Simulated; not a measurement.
Geometry relaxation, with input and output: AlNHCl

The run: geometry relaxation of AlNHCl. Method and program: wB97X-V/def2-SVP, RKS.

Figures and captions count atoms from 1; the log counts them from 0 in places.

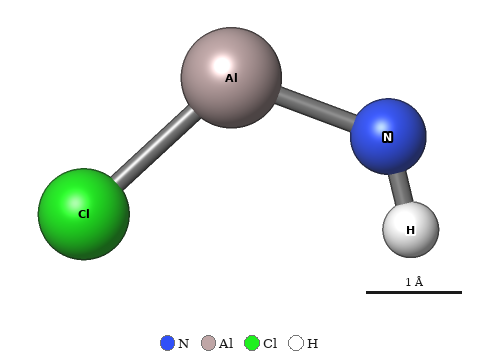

*The input geometry (ball-and-stick view, seen on its broad side). Sticks mark near contacts.*

### Input file
```yaml
crystal:
  periodic: [false, false, false]
  atoms:
    - symbol: N
      position_ang: [-0.549400, 0.461700, -0.232000]
    - symbol: Al
      position_ang: [0.402600, -0.291600, 1.049100]
    - symbol: Cl
      position_ang: [1.907000, -1.649700, 0.440800]
    - symbol: H
      position_ang: [-0.416600, 0.282700, -1.215900]
basis:
  gaussian:
    orbitals: def2-SVP
hamiltonian:
  xc: {name: wB97X-V}
relax: {}
```

Hardware: 1 thread of AMD EPYC (Zen 3), 32 GiB of memory available, shared host.

Run as:
```bash
dft run run.yaml --threads 1 --pin off --max-ram 3480MiB --events-out events.jsonl --progress --plain --runs-dir runs
```

### The program's output
```
The last accepted step is kept in runs//last_step.txt (removed where the run ends without a failure and the disk answers)
Functional definition: wB97X-V
  name "wB97X-V"
  parameter omega = 0.3/bohr
  parameter cx = 0.167
  parameter cx1 = 0.603
  parameter cx2 = 1.194
  parameter css0 = 0.556
  parameter css1 = -0.257
  parameter cos0 = 1.219
  parameter cos1 = -1.850
  parameter b = 6.0
  parameter c = 0.01
  exchange = spin_sum(e_x_unif_sr(omega)*poly(b97_u_x, 1 - cx, cx1, cx2)) + cx*exact_x_sr(omega) + exact_x_lr(omega)
  correlation = spin_sum(e_c_pw_same_spin*poly(b97_u_same, css0, css1))
      + integral(e_c_pw_opposite_spin*poly(b97_u_opposite, cos0, cos1)) + vv10(b, c)
555 factors; integrals over basis functions are off by at most 2.5e-4 eV
168 factors; integrals over basis functions are off by at most 9.7e-7 eV
mean field evaluation 1: about -20604.0368 eV, gradient 6.0e1 eV
mean field evaluation 2: about -20550.0858 eV, gradient 1.2e2 eV
mean field evaluation 4: about -20613.1428 eV, gradient 4.7e0 eV
mean field evaluation 8: about -20613.2495 eV, gradient 5.4e-1 eV
mean field evaluation 16: about -20613.2586 eV, gradient 2.2e-3 eV
mean field evaluation 32: about -20613.2586 eV, gradient 2.4e-6 eV
mean field -20613.25861497 eV, -757.5232819315 hartree, gradient 2.4e-6 eV, S^2 0.000000; 2 other end points of the search recorded, 0 dependent functions left out
the calculation of the forces begins
reference -20613.25861350 eV, -757.5232818775 hartree; 19, 19 occupied and 36, 36 virtual orbitals, 555 factors
relax step   1: F+E_penalty+E_count = -20613.25861497 eV  Δ(F+E_penalty+E_count) = +0.000e0 eV  max|allowed force component| = 4.153e0 eV/Å  Δτ_max = 0.0000 Å  (113 SCF iters, accepted)
these checks for a lower state are left out or cut short: starts, cluster_reference, orbital_swaps, neighbouring_geometries, increment
555 factors; integrals over basis functions are off by at most 2.9e-4 eV
168 factors; integrals over basis functions are off by at most 1.0e-6 eV
mean field -20614.13682198 eV, -757.5555554440 hartree, gradient 7.4e-5 eV, S^2 0.000000; 0 other end points of the search recorded, 0 dependent functions left out
[... from here on the field's lines of each further geometry are left out, up to the last ...]
relax step   2: F+E_penalty+E_count = -20614.13682198 eV  Δ(F+E_penalty+E_count) = -8.782e-1 eV  max|allowed force component| = 2.831e0 eV/Å  Δτ_max = 0.1944 Å  (41 SCF iters, accepted)
relax step   3: F+E_penalty+E_count = -20614.62293460 eV  Δ(F+E_penalty+E_count) = -4.861e-1 eV  max|allowed force component| = 1.192e0 eV/Å  Δτ_max = 0.1948 Å  (37 SCF iters, accepted)
relax step   4: F+E_penalty+E_count = -20614.84809168 eV  Δ(F+E_penalty+E_count) = -2.252e-1 eV  max|allowed force component| = 6.132e-1 eV/Å  Δτ_max = 0.1957 Å  (36 SCF iters, accepted)
relax step   5: F+E_penalty+E_count = -20614.97555881 eV  Δ(F+E_penalty+E_count) = -1.275e-1 eV  max|allowed force component| = 4.410e-1 eV/Å  Δτ_max = 0.2000 Å  (34 SCF iters, accepted)
relax step   6: F+E_penalty+E_count = -20615.04718862 eV  Δ(F+E_penalty+E_count) = -7.163e-2 eV  max|allowed force component| = 7.148e-1 eV/Å  Δτ_max = 0.1068 Å  (33 SCF iters, accepted)
relax step   7: F+E_penalty+E_count = -20615.03757427 eV  Δ(F+E_penalty+E_count) = +9.614e-3 eV  max|allowed force component| = 2.628e0 eV/Å  Δτ_max = 0.1935 Å  (34 SCF iters, rejected (line search))
relax step   8: F+E_penalty+E_count = -20615.10662660 eV  Δ(F+E_penalty+E_count) = -5.944e-2 eV  max|allowed force component| = 2.571e-1 eV/Å  Δτ_max = 0.0941 Å  (34 SCF iters, accepted)
relax step   9: F+E_penalty+E_count = -20615.15205171 eV  Δ(F+E_penalty+E_count) = -4.543e-2 eV  max|allowed force component| = 4.653e-1 eV/Å  Δτ_max = 0.0998 Å  (34 SCF iters, accepted)
relax step  10: F+E_penalty+E_count = -20615.17914122 eV  Δ(F+E_penalty+E_count) = -2.709e-2 eV  max|allowed force component| = 1.046e0 eV/Å  Δτ_max = 0.1042 Å  (35 SCF iters, accepted)
relax step  11: F+E_penalty+E_count = -20615.16806287 eV  Δ(F+E_penalty+E_count) = +1.108e-2 eV  max|allowed force component| = 1.450e0 eV/Å  Δτ_max = 0.1622 Å  (33 SCF iters, rejected (line search))
relax step  12: F+E_penalty+E_count = -20615.21386226 eV  Δ(F+E_penalty+E_count) = -3.472e-2 eV  max|allowed force component| = 3.672e-1 eV/Å  Δτ_max = 0.0807 Å  (35 SCF iters, accepted)
relax step  13: F+E_penalty+E_count = -20615.22189866 eV  Δ(F+E_penalty+E_count) = -8.036e-3 eV  max|allowed force component| = 1.795e-1 eV/Å  Δτ_max = 0.0730 Å  (31 SCF iters, accepted)
relax step  14: F+E_penalty+E_count = -20615.23792897 eV  Δ(F+E_penalty+E_count) = -1.603e-2 eV  max|allowed force component| = 1.754e-1 eV/Å  Δτ_max = 0.1500 Å  (34 SCF iters, accepted)
relax step  15: F+E_penalty+E_count = -20615.23911209 eV  Δ(F+E_penalty+E_count) = -1.183e-3 eV  max|allowed force component| = 8.565e-2 eV/Å  Δτ_max = 0.0389 Å  (30 SCF iters, accepted)
relax step  16: F+E_penalty+E_count = -20615.23572784 eV  Δ(F+E_penalty+E_count) = +3.384e-3 eV  max|allowed force component| = 4.304e-1 eV/Å  Δτ_max = 0.0311 Å  (31 SCF iters, rejected (line search))
the calculation of the forces begins
reference -20615.23946230 eV, -757.5960767284 hartree; 19, 19 occupied and 36, 36 virtual orbitals, 555 factors
relax step  17: F+E_penalty+E_count = -20615.23946374 eV  Δ(F+E_penalty+E_count) = -3.517e-4 eV  max|allowed force component| = 8.025e-3 eV/Å  Δτ_max = 0.0050 Å  (28 SCF iters, accepted)
555 factors; integrals over basis functions are off by at most 2.9e-4 eV
168 factors; integrals over basis functions are off by at most 1.3e-6 eV
mean field evaluation 160: about -20615.2395 eV, gradient 1.1e-4 eV
```

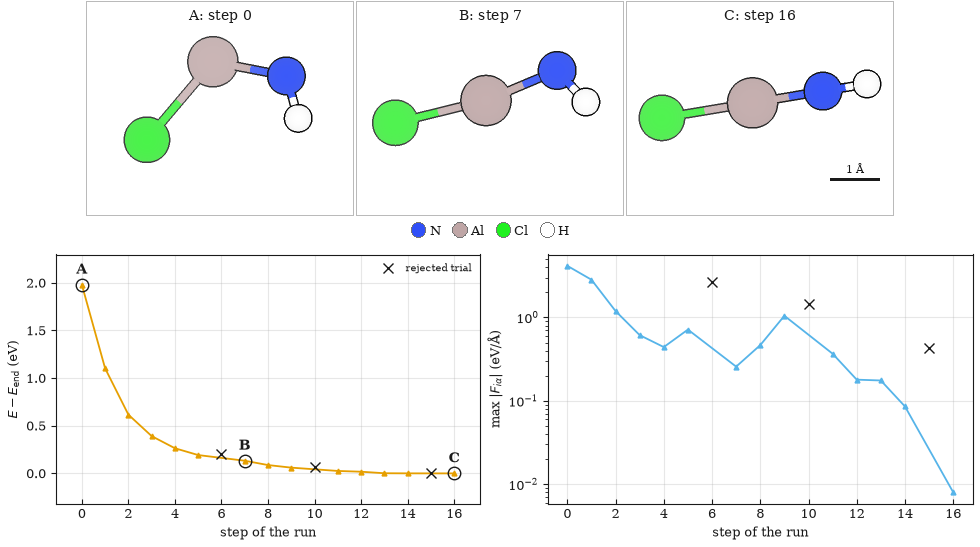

*Frames of the relaxation (ball-and-stick view, seen at a tilt) above the curves, on which the letters mark them (the first geometry is step 0 here and step 1 in the log).*

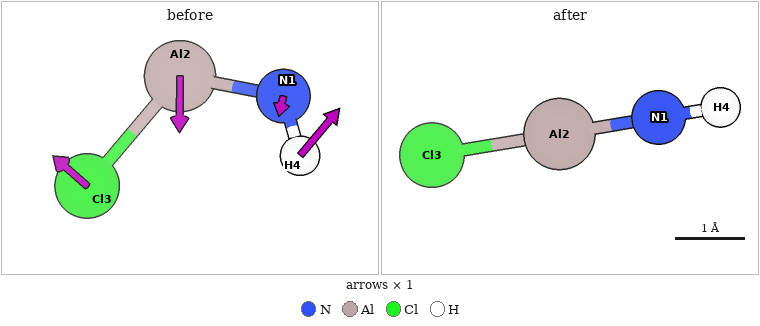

*Before (left) and after (right) the relaxation, at one scale (ball-and-stick view, seen at a tilt). The pink arrows give the displacements, at true length.*

Over 16 geometry steps the energy falls by 1.981 eV. The largest force component goes from 4.2 to 0.008 eV/Å. The line search rejected the trial steps at points 6, 10, 15 (counted from 0) and went back. The largest move after the best rigid fit is that of H4, 0.93 Å. Largest moves by element: H 0.93 Å, Al 0.90 Å, Cl 0.80 Å, N 0.33 Å. Among the contacts that change: N1–Al2 1.765 → 1.605 Å, Al2–Cl3 2.116 → 2.064 Å, N1–H4 1.009 → 1.003 Å. Among the angles that change: N1–Al2–Cl3 116.7° → 179.9°, Al2–N1–H4 124.1° → 179.7°. (Atoms are counted from 1 in the order of the input.)

```
mean field -20615.23946374 eV, -757.5960767812 hartree, gradient 2.6e-5 eV, S^2 0.000000; 1 other end points of the search recorded, 0 dependent functions left out
the calculation of the forces begins
reference -20615.23946230 eV, -757.5960767284 hartree; 19, 19 occupied and 36, 36 virtual orbitals, 555 factors
Total energy: -20615.23946230 eV, -757.5960767284 hartree
Atom 0 at    -0.397567     0.313641    -0.464974 Å, force     0.004780    -0.004027     0.001519 eV/Å
Atom 1 at     0.704860    -0.607420     0.250109 Å, force    -0.008025     0.006540    -0.005449 eV/Å
Atom 2 at     2.120946    -1.790811     1.173560 Å, force     0.005784    -0.004734     0.004240 eV/Å
Atom 3 at    -1.084639     0.887690    -0.916695 Å, force    -0.002539     0.002220    -0.000310 eV/Å
Dipole moment:     0.188976    -0.157819     0.120687 e Å
```

### Trajectory as extended XYZ (Å, eV, eV/Å), 17 frames, from step=1 to step=17
```
4
Properties=species:S:1:pos:R:3:forces:R:3 step=1 energy=-20613.25861
N    -0.5494    0.4617   -0.2320   -0.6299   0.7691   3.4229
Al    0.4026   -0.2916    1.0491   -0.4852   0.1618  -4.1529
Cl    1.9070   -1.6497    0.4408    0.2954  -0.1874   1.1307
H    -0.4166    0.2827   -1.2159    0.8197  -0.7435  -0.4007
4
Properties=species:S:1:pos:R:3:forces:R:3 step=2 energy=-20614.13682
N    -0.6328    0.5368   -0.1983    0.0348   0.0879   1.8746
Al    0.4327   -0.3299    0.8609   -0.2107   0.0048  -2.8306
Cl    1.9994   -1.7229    0.5650   -0.1743   0.2083   0.8736
H    -0.4558    0.3191   -1.1856    0.3502  -0.3010   0.0824
4
Properties=species:S:1:pos:R:3:forces:R:3 step=3 energy=-20614.62293
N    -0.6850    0.5852   -0.1552    0.0470  -0.0079   0.5246
Al    0.4599   -0.3657    0.6714    0.3423  -0.3764  -1.1922
Cl    2.0448   -1.7562    0.6688   -0.3156   0.3103   0.5241
H    -0.4761    0.3397   -1.1429   -0.0737   0.0740   0.1435
4
Properties=species:S:1:pos:R:3:forces:R:3 step=4 energy=-20614.84809
N    -0.7065    0.6065   -0.1169    0.6132  -0.5300   0.1141
Al    0.5155   -0.4258    0.4936   -0.0135  -0.0200  -0.4914
Cl    2.0855   -1.7837    0.7967   -0.3014   0.2780   0.2127
H    -0.5508    0.4060   -1.1314   -0.2983   0.2720   0.1646
4
Properties=species:S:1:pos:R:3:forces:R:3 step=5 energy=-20614.97556
N    -0.6689    0.5760   -0.0794    0.1409  -0.1513  -0.4410
Al    0.5737   -0.4885    0.3129    0.3794  -0.3120   0.3300
Cl    2.0886   -1.7782    0.9238   -0.0984   0.0881   0.0274
H    -0.6498    0.4939   -1.1153   -0.4219   0.3752   0.0836
4
Properties=species:S:1:pos:R:3:forces:R:3 step=6 energy=-20615.04719
N    -0.6285    0.5394   -0.0990    0.2305  -0.1746   0.4342
Al    0.6127   -0.5257    0.2660    0.0406  -0.0263   0.1478
Cl    2.0889   -1.7749    0.9808    0.1576  -0.1298   0.1328
H    -0.7295    0.5643   -1.1058   -0.4287   0.3307  -0.7148
4
Properties=species:S:1:pos:R:3:forces:R:3 step=7 energy=-20615.03757 accepted=F
N    -0.5662    0.4842   -0.1087   -0.7078   0.4542  -2.6279
Al    0.6724   -0.5814    0.2147   -0.0116   0.0102  -0.0009
Cl    2.1114   -1.7887    1.0741    0.0853  -0.0694   0.0853
H    -0.8740    0.6890   -1.1381    0.6341  -0.3950   2.5435
4
Properties=species:S:1:pos:R:3:forces:R:3 step=8 energy=-20615.10663
N    -0.6014    0.5146   -0.1161    0.2115  -0.2015  -0.2571
Al    0.6383   -0.5493    0.2484    0.0083  -0.0048   0.0493
Cl    2.1069   -1.7878    1.0259   -0.0110   0.0138   0.0617
H    -0.8002    0.6256   -1.1162   -0.2088   0.1924   0.1460
4
Properties=species:S:1:pos:R:3:forces:R:3 step=9 energy=-20615.15205
N    -0.5643    0.4800   -0.1475    0.1096  -0.1256  -0.4653
Al    0.6677   -0.5771    0.2176   -0.0287   0.0255   0.0028
Cl    2.1143   -1.7911    1.0758   -0.0547   0.0498   0.0293
H    -0.8742    0.6913   -1.1040   -0.0262   0.0504   0.4332
4
Properties=species:S:1:pos:R:3:forces:R:3 step=10 energy=-20615.17914
N    -0.5095    0.4284   -0.2063   -0.5752   0.4854  -0.2988
Al    0.6835   -0.5933    0.1803    1.0462  -0.8861   0.4929
Cl    2.1119   -1.7860    1.1240   -0.2229   0.1881  -0.1157
H    -0.9423    0.7540   -1.0560   -0.2481   0.2126  -0.0784
4
Properties=species:S:1:pos:R:3:forces:R:3 step=11 energy=-20615.16806 accepted=F
N    -0.4523    0.3737   -0.2778   -1.3359   1.0790  -1.4495
Al    0.7430   -0.6500    0.1017    0.4803  -0.3945   0.4317
Cl    2.1061   -1.7755    1.2123   -0.2053   0.1647  -0.2495
H    -1.0532    0.8550   -0.9942    1.0609  -0.8493   1.2673
4
Properties=species:S:1:pos:R:3:forces:R:3 step=12 energy=-20615.21386
N    -0.4731    0.3925   -0.2686   -0.3672   0.2994  -0.3559
Al    0.7050   -0.6112    0.1950    0.2990  -0.2562   0.0946
Cl    2.1099   -1.7830    1.1431    0.0825  -0.0664   0.0938
H    -0.9982    0.8048   -1.0274   -0.0143   0.0232   0.1674
4
Properties=species:S:1:pos:R:3:forces:R:3 step=13 energy=-20615.22190
N    -0.4578    0.3775   -0.2938   -0.0691   0.0491  -0.1795
Al    0.7326   -0.6392    0.1335   -0.0097   0.0146   0.0991
Cl    2.1001   -1.7716    1.1891    0.0394  -0.0353  -0.0143
H    -1.0313    0.8363   -0.9868    0.0394  -0.0284   0.0947
4
Properties=species:S:1:pos:R:3:forces:R:3 step=14 energy=-20615.23793
N    -0.4086    0.3260   -0.4258   -0.1754   0.1449  -0.1400
Al    0.7121   -0.6155    0.2245    0.0970  -0.0803   0.0763
Cl    2.1157   -1.7859    1.1769    0.0505  -0.0425   0.0272
H    -1.0756    0.8786   -0.9336    0.0279  -0.0221   0.0365
4
Properties=species:S:1:pos:R:3:forces:R:3 step=15 energy=-20615.23911
N    -0.4002    0.3163   -0.4626    0.0856  -0.0719   0.0523
Al    0.7062   -0.6091    0.2461   -0.0352   0.0299  -0.0167
Cl    2.1236   -1.7928    1.1773   -0.0559   0.0466  -0.0390
H    -1.0861    0.8887   -0.9188    0.0055  -0.0046   0.0034
4
Properties=species:S:1:pos:R:3:forces:R:3 step=16 energy=-20615.23573 accepted=F
N    -0.3864    0.3027   -0.4869   -0.4304   0.3616  -0.2491
Al    0.7008   -0.6028    0.2688   -0.0077   0.0056  -0.0196
Cl    2.1224   -1.7923    1.1690    0.0477  -0.0395   0.0372
H    -1.0932    0.8956   -0.9089    0.3905  -0.3278   0.2315
4
Properties=species:S:1:pos:R:3:forces:R:3 step=17 energy=-20615.23946
N    -0.3976    0.3136   -0.4650    0.0048  -0.0040   0.0015
Al    0.7049   -0.6074    0.2501   -0.0080   0.0065  -0.0054
Cl    2.1209   -1.7908    1.1736    0.0058  -0.0047   0.0042
H    -1.0846    0.8877   -0.9167   -0.0025   0.0022  -0.0003
```

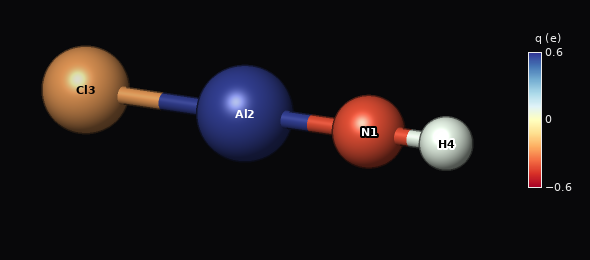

*Mulliken charges, as the colour of each atom (ball-and-stick view, seen at a tilt; atoms are numbered from 1 in the order of the input).*

By element: N −0.41, Al +0.58, Cl −0.25 and H +0.09 e.

### Results in brief

```tsv
quantity	value
outcome	converged
total energy	−757.596077 hartree
basis functions	55
largest force	0.012 eV/Å
SCF solution under orbital rotations	stable
dipole moment	1.32 D
wall time	1.9 min
peak memory	0.17 GiB
```
